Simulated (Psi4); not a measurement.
# Geometry relaxation, with input and output: SiH4 (part 1 of 3)

System: SiH4, SMILES [SiH4].
Method: MP2/pcseg-1, RHF (Psi4 1.11).

The geometry comes from this level: UFF from SMILES.

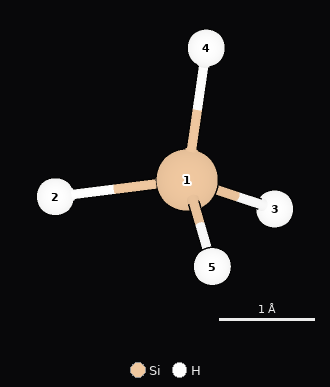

Fig. 1: The structure as given in the input (ball-and-stick view, seen at a tilt; atoms are numbered from 1 in the order of the input).

### Input (calc.py)
```python
import psi4
from rdkit import Chem
from rdkit.Chem import AllChem

psi4.set_memory(1600000000)
psi4.set_num_threads(1)
psi4.set_output_file('psi4.out', False)

rd = Chem.AddHs(Chem.MolFromSmiles('[SiH4]'))
AllChem.EmbedMolecule(rd, randomSeed=724)
AllChem.UFFOptimizeMolecule(rd, maxIters=2000)
atoms = '\n'.join(Chem.MolToXYZBlock(rd).splitlines()[2:])
m = psi4.geometry('0 1\n' + atoms + '')

psi4.set_options({
    'geom_maxiter': 60,
    'freeze_core': 'true',
})

energy_value = psi4.optimize("mp2/pcseg-1", molecule=m)
print('E =', round(energy_value, 9))
print(m.to_string(dtype='xyz', units='Angstrom'))
```

Command:
```bash
python calc.py
```

### Output
```
Psi4 1.11 release

gradient() will perform analytic gradient computation.
    SCF Algorithm Type (re)set to DF.

   => Loading Basis Set <=

    Name: PCSEG-1
    Role: ORBITAL
    Keyword: BASIS

         ---------------------------------------------------------
                                   SCF
                              RHF Reference
                        1 Threads,   1525 MiB Core
         ---------------------------------------------------------

  ==> Geometry <==

    Molecular point group: c1
    Full point group: C1

    Geometry (in Angstrom), charge = 0, multiplicity = 1:

       Center              X                  Y                   Z               Mass
    ------------   -----------------  -----------------  -----------------  -----------------
         SI           0.000000031486    -0.000000440810     0.000000157432    27.976926534650
         H           -1.002081968514    -0.294692440810    -1.035105842568     1.007825032230
         H           -0.134221968514    -0.965339440810     1.101163157432     1.007825032230
         H            1.347732031486    -0.101647440810    -0.579430842568     1.007825032230
         H           -0.211428968514     1.361691559190     0.513369157432     1.007825032230

  Running in c1 symmetry.

  Rotational constants: A =      2.90066  B =      2.90065  C =      2.90064 [cm^-1]
  Rotational constants: A =  86959.70878  B =  86959.42328  C =  86958.89479 [MHz]
  Nuclear repulsion =   21.474074247588756

  Charge       = 0
  Multiplicity = 1
  Electrons    = 18
  Nalpha       = 9
  Nbeta        = 9

  ==> Algorithm <==

  SCF Algorithm Type is DF.
  DIIS enabled.
  MOM disabled.
  Fractional occupation disabled.
  Guess Type is SAD.
  Energy threshold   = 1.00e-10
  Density threshold  = 1.00e-10
  Integral threshold = 1.00e-12

  ==> Primary Basis <==

  Basis Set: PCSEG-1
    Blend: PCSEG-1
    Number of shells: 20
    Number of basis functions: 38
    Number of Cartesian functions: 39
    Spherical Harmonics?: true
    Max angular momentum: 2

   => Loading Basis Set <=

    Name: (PCSEG-1 AUX)
    Role: JKFIT
    Keyword: DF_BASIS_SCF

  ==> Integral Setup <==

  DFHelper Memory: AOs need 0.003 GiB; user supplied 1.118 GiB.
  SCF_SUBTYPE=INCORE selected. In-core MEM_DF algorithm will be used.
  Using in-core AOs.

  ==> MemDFJK: Density-Fitted J/K Matrices <==

    J tasked:                   Yes
    K tasked:                   Yes
    wK tasked:                   No
    Memory [MiB]:              1144
    Algorithm:                 Core
    Schwarz Cutoff:           1E-12
    Mask sparsity (%):       0.0000
    Fitting Condition:        1E-10

   => Auxiliary Basis Set <=

  Basis Set: (PCSEG-1 AUX)
    Blend: DEF2-UNIVERSAL-JKFIT
    Number of shells: 62
    Number of basis functions: 200
    Number of Cartesian functions: 235
    Spherical Harmonics?: true
    Max angular momentum: 4

  Minimum eigenvalue in the overlap matrix is 1.0057148456E-02.
  Reciprocal condition number of the overlap matrix is 2.3335221691E-03.
    Using symmetric orthogonalization.

  ==> Pre-Iterations <==

  SCF Guess: Superposition of Atomic Densities via on-the-fly atomic UHF (no occupation information).

   -------------------------
    Irrep   Nso     Nmo
   -------------------------
     A         38      38
   -------------------------
    Total      38      38
   -------------------------

  ==> Iterations <==

                           Total Energy        Delta E     RMS |[F,P]|

   @DF-RHF iter SAD:  -290.73800244922745   -2.90738e+02   0.00000e+00
   @DF-RHF iter   1:  -291.19922220204330   -4.61220e-01   3.15511e-03 DIIS/ADIIS
   @DF-RHF iter   2:  -291.22067471275369   -2.14525e-02   9.93776e-04 DIIS/ADIIS
   @DF-RHF iter   3:  -291.22320762428996   -2.53291e-03   1.84097e-04 DIIS/ADIIS
   @DF-RHF iter   4:  -291.22330688336120   -9.92591e-05   2.25922e-05 DIIS
   @DF-RHF iter   5:  -291.22330795156961   -1.06821e-06   1.65881e-06 DIIS
   @DF-RHF iter   6:  -291.22330795732836   -5.75875e-09   1.91046e-07 DIIS
   @DF-RHF iter   7:  -291.22330795738429   -5.59339e-11   8.60134e-09 DIIS
   @DF-RHF iter   8:  -291.22330795738441   -1.13687e-13   4.65615e-10 DIIS
   @DF-RHF iter   9:  -291.22330795738441    0.00000e+00   5.23234e-11 DIIS
  Energy and wave function converged.

  ==> Post-Iterations <==

    Orbital Energies [Eh]
    ---------------------

    Doubly Occupied:

       1A    -68.745701     2A     -6.116870     3A     -4.231981
       4A     -4.231981     5A     -4.231981     6A     -0.732066
       7A     -0.487398     8A     -0.487398     9A     -0.487397

    Virtual:

      10A      0.137011    11A      0.137012    12A      0.137012
      13A      0.205874    14A      0.315530    15A      0.315530
      16A      0.315530    17A      0.411816    18A      0.648163
      19A      0.648165    20A      0.648166    21A      0.742672
      22A      0.766902    23A      0.766902    24A      1.234111
      25A      1.234112    26A      1.234113    27A      2.057911
      28A      2.057911    29A      2.057911    30A      2.280381
      31A      2.280383    32A      2.280384    33A      2.365484
      34A      2.365487    35A      2.539331    36A      2.894255
      37A      2.894256    38A      2.894257

    Final Occupation by Irrep:
              A
    DOCC [     9 ]
    NA   [     9 ]
    NB   [     9 ]

  @DF-RHF Final Energy:  -291.22330795738441

   => Energetics <=

    Nuclear Repulsion Energy =             21.4740742475887565
    One-Electron Energy =                -445.8892172827046920
    Two-Electron Energy =                 133.1918350777315254
    Total Energy =                       -291.2233079573844066

Computation Completed

Properties will be evaluated at   0.000000,   0.000000,   0.000000 [a0]

Properties computed using the SCF density matrix

 Multipole Moments:

 ------------------------------------------------------------------------------------
     Multipole            Electronic (a.u.)      Nuclear  (a.u.)        Total (a.u.)
 ------------------------------------------------------------------------------------

 L = 1.  Multiply by 2.5417464519 to convert [e a0] to [Debye]
 Dipole X            :          0.0000015           -0.0000008            0.0000006
 Dipole Y            :         -0.0000190            0.0000115           -0.0000075
 Dipole Z            :          0.0000068           -0.0000041            0.0000027
 Magnitude           :                                                    0.0000080

 ------------------------------------------------------------------------------------

	total time  =          1 seconds =       0.02 minutes

  //>>>>>>>>>>>>>>>>>>>>>>>>>>>>>>>>>>>//
  //               DFMP2               //
  //<<<<<<<<<<<<<<<<<<<<<<<<<<<<<<<<<<<//

   => Loading Basis Set <=

    Name: (PCSEG-1 AUX)
    Role: RIFIT
    Keyword: DF_BASIS_MP2

	 --------------------------------------------------------
	                          DF-MP2
	      2nd-Order Density-Fitted Moller-Plesset Theory
	              RMP2 Wavefunction,   1 Threads

	 --------------------------------------------------------

   => Auxiliary Basis Set <=

  Basis Set: (PCSEG-1 AUX)
    Blend: DEF2-SVP-RI
    Number of shells: 44
    Number of basis functions: 118
    Number of Cartesian functions: 133
    Spherical Harmonics?: true
    Max angular momentum: 3

	 --------------------------------------------------------
	                 NBF =    38, NAUX =   118
	 --------------------------------------------------------
	   CLASS    FOCC     OCC    AOCC    AVIR     VIR    FVIR
	   PAIRS       5       9       4      29      29       0
	 --------------------------------------------------------

  DFHelper Memory: AOs need 0.003 GiB; user supplied 1.118 GiB.
  SCF_SUBTYPE=INCORE selected. In-core MEM_DF algorithm will be used.
  Using in-core AOs.

         ------------------------------------------------------------
                                     CPHF
         ------------------------------------------------------------

  ==> Geometry <==

    Molecular point group: c1
    Full point group: C1

    Geometry (in Angstrom), charge = 0, multiplicity = 1:

       Center              X                  Y                   Z               Mass
    ------------   -----------------  -----------------  -----------------  -----------------
         SI           0.000000031486    -0.000000440810     0.000000157432    27.976926534650
         H           -1.002081968514    -0.294692440810    -1.035105842568     1.007825032230
         H           -0.134221968514    -0.965339440810     1.101163157432     1.007825032230
         H            1.347732031486    -0.101647440810    -0.579430842568     1.007825032230
         H           -0.211428968514     1.361691559190     0.513369157432     1.007825032230

  Nuclear repulsion =   21.474074247588756
  Reference energy  = -291.223307957384407

  ==> Basis Set <==

  Basis Set: PCSEG-1
    Blend: PCSEG-1
    Number of shells: 20
    Number of basis functions: 38
    Number of Cartesian functions: 39
    Spherical Harmonics?: true
    Max angular momentum: 2

   Number of roots    =         1
   Preconditioning    =    JACOBI
   Convergence cutoff =     1E-06
   Maximum iterations =       100

   => Auxiliary Basis Set <=

  Basis Set: (PCSEG-1 AUX)
    Blend: DEF2-UNIVERSAL-JKFIT
    Number of shells: 62
    Number of basis functions: 200
    Number of Cartesian functions: 235
    Spherical Harmonics?: true
    Max angular momentum: 4

  ==> CPHF Iterations <==

  => Iterations <=

             Iter  Converged  Remaining    Residual
  CGR           1          0          1   2.934E-02
  CGR           2          0          1   4.214E-03
  CGR           3          0          1   5.162E-04
  CGR           4          0          1   3.164E-05
  CGR           5          0          1   2.018E-06
  CGR           6          1          0   1.044E-07

    CGRSolver converged.

  ==> DFCorrGrad: Density-Fitted Correlated Gradients <==

    Integrals threads:           1
    Memory [GiB]:            1.118
    Schwarz Cutoff:          0E+00
    Fitting Condition:       1E-10

   => Auxiliary Basis Set <=

  Basis Set: (PCSEG-1 AUX)
    Blend: DEF2-UNIVERSAL-JKFIT
    Number of shells: 62
    Number of basis functions: 200
    Number of Cartesian functions: 235
    Spherical Harmonics?: true
    Max angular momentum: 4

	-----------------------------------------------------------
	 ==================> DF-MP2 Energies <====================
	-----------------------------------------------------------
	 Reference Energy          =    -291.2233079573844066 [Eh]
	 Singles Energy            =      -0.0000000000000000 [Eh]
	 Same-Spin Energy          =      -0.0101726168530965 [Eh]
	 Opposite-Spin Energy      =      -0.0963093474468785 [Eh]
	 Correlation Energy        =      -0.1064819642999750 [Eh]
	 Total Energy              =    -291.3297899216843803 [Eh]
	-----------------------------------------------------------
	 ================> DF-SCS-MP2 Energies <==================
	-----------------------------------------------------------
	 SCS Same-Spin Scale       =       0.3333333333333333 [-]
	 SCS Opposite-Spin Scale   =       1.2000000000000000 [-]
	 SCS Same-Spin Energy      =      -0.0033908722843655 [Eh]
	 SCS Opposite-Spin Energy  =      -0.1155712169362542 [Eh]
	 SCS Correlation Energy    =      -0.1189620892206197 [Eh]
	 SCS Total Energy          =    -291.3422700466050514 [Eh]
	-----------------------------------------------------------

  -Total Gradient:
     Atom            X                  Y                   Z
    ------   -----------------  -----------------  -----------------
       1        0.000000244572    -0.000000739975     0.000000315138
       2        0.001984863760     0.000584308747     0.002049854014
       3        0.000266115192     0.001912315253    -0.002180766069
       4       -0.002669691201     0.000201308997     0.001147571670
       5        0.000418467677    -0.002697193022    -0.001016974753

	total time  =          0 seconds =       0.00 minutes

    			-----------------------------------------

    			 OPTKING 3.0: for geometry optimizations

    			        with contributions from

    			-----------------------------------------

	                            ===> Fragment 1 <==

	 Z (Atomic Numbers)          Masses                          Geom
	      14.000000            27.976927          0.00000006 -0.00000083  0.00000030
	       1.000000             1.007825         -1.89366048 -0.55688800 -1.95606655
	       1.000000             1.007825         -0.25364276 -1.82422716  2.08089679
	       1.000000             1.007825          2.54684443 -0.19208582 -1.09496560
	       1.000000             1.007825         -0.39954285  2.57322411  0.97012711

	 - Coordinate -           - BOHR/RAD -       - ANG/DEG -
	 R(1,2)           =         2.778897           1.470529
	 R(1,3)           =         2.778897           1.470529
	 R(1,4)           =         2.778896           1.470528
	 R(1,5)           =         2.778897           1.470529
	 B(2,1,3)         =         1.910644         109.471861
	 B(2,1,4)         =         1.910630         109.471012
	 B(2,1,5)         =         1.910625         109.470753
	 B(3,1,4)         =         1.910634         109.471258
	 B(3,1,5)         =         1.910631         109.471072
	 B(4,1,5)         =         1.910636         109.471369
	 O(2,1,3,4)       =        -0.955309         -54.735160
	 O(2,1,3,5)       =         0.955315          54.735512
	 O(2,1,4,5)       =        -0.955327         -54.736213
	 O(3,1,2,4)       =         0.955307          54.735037
	 O(3,1,2,5)       =        -0.955312         -54.735353
	 O(3,1,4,5)       =         0.955317          54.735648
	 O(4,1,2,3)       =        -0.955314         -54.735462
	 O(4,1,2,5)       =         0.955322          54.735905
	 O(4,1,3,5)       =        -0.955315         -54.735499
	 O(5,1,2,3)       =         0.955322          54.735907
	 O(5,1,2,4)       =        -0.955324         -54.736034
	 O(5,1,3,4)       =         0.955316          54.735592
```

The Psi4 run behind this (5 atoms in its input) took 2.6 s on one thread of Intel Xeon 6975P-C (Granite Rapids). The host was shared with other jobs.
